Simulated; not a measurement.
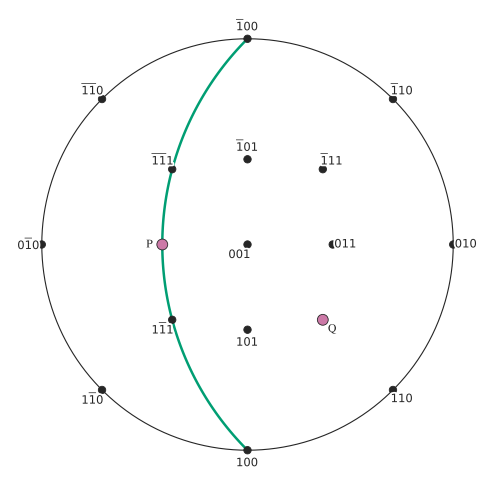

Stereographic projection of plane normals (upper hemisphere) centred on (0 0 1). Crystal: HfRu₃, the input geometry of an electronic-structure calculation (not necessarily at equilibrium); the starting structure was generated, so it need not be a known form of this composition. Geometry calculated from the standardised cell; symmetry tolerance 0.002 Å.

a = 3.931 Å, b = 3.931 Å, c = 3.931 Å, α = 90.00°, β = 90.00°, γ = 90.00°.

> Index the poles marked P, Q.

P is (0 −1 1), 45.0° from the centre; Q is (1 1 1), 54.7° from the centre.

> Which zone does the coloured great circle trace?

The zone [0 1 1]: its poles satisfy k + l = 0.

> What is the angle between the normals of (0 1 1) and (−1 −1 0), and what are their d_hkl = 1/|g|?

120.0°; d = 2.780 Å and 2.780 Å.

A run of the PBEsol single point behind this (4 atoms in its input) took 3.1 s on 4 threads (processor not recorded). The program was a development build.
